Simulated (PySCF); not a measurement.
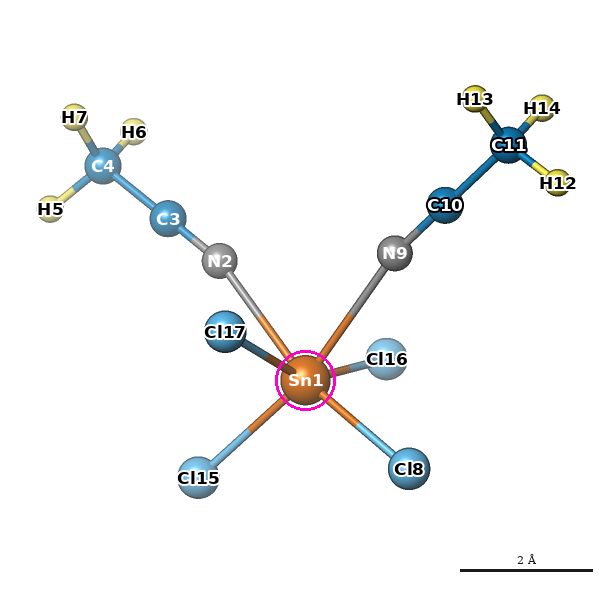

Orthographic view. Depth is shown by fading: the farther an atom, the more it takes the colour of the background. The computed structure is the end point of a PBE0-D3(BJ)/def2-SVP optimisation. No frequency run is at hand to confirm it as a minimum.

Name the neighbours of the circled atom.

Answer. The circled atom is Sn1; it is bonded to N2, Cl8, N9, Cl15, Cl16, Cl17.

Of Sn1 and Cl17, which is nearer the viewer?

Answer. Cl17; the bond to Sn1 points away from the viewer, so it looks shorter than its 2.37 Å.

What is the shortest path along bonds from the circled atom to H13?

Answer. Sn1–N9–C10–C11–H13, 4 bonds; through space the two are 5.52 Å apart.

Which atom is farthest from the viewer?

Answer. H6, 2.9 Å behind the mean position.

Run time: the PBE0-D3(BJ)/def2-SVP geometry optimisation behind this (17 atoms in its input) took 13 min (wall time) on one thread of Arm Neoverse N1, with a peak memory of 1.2 GiB. The host was shared with other jobs, which can slow a run.
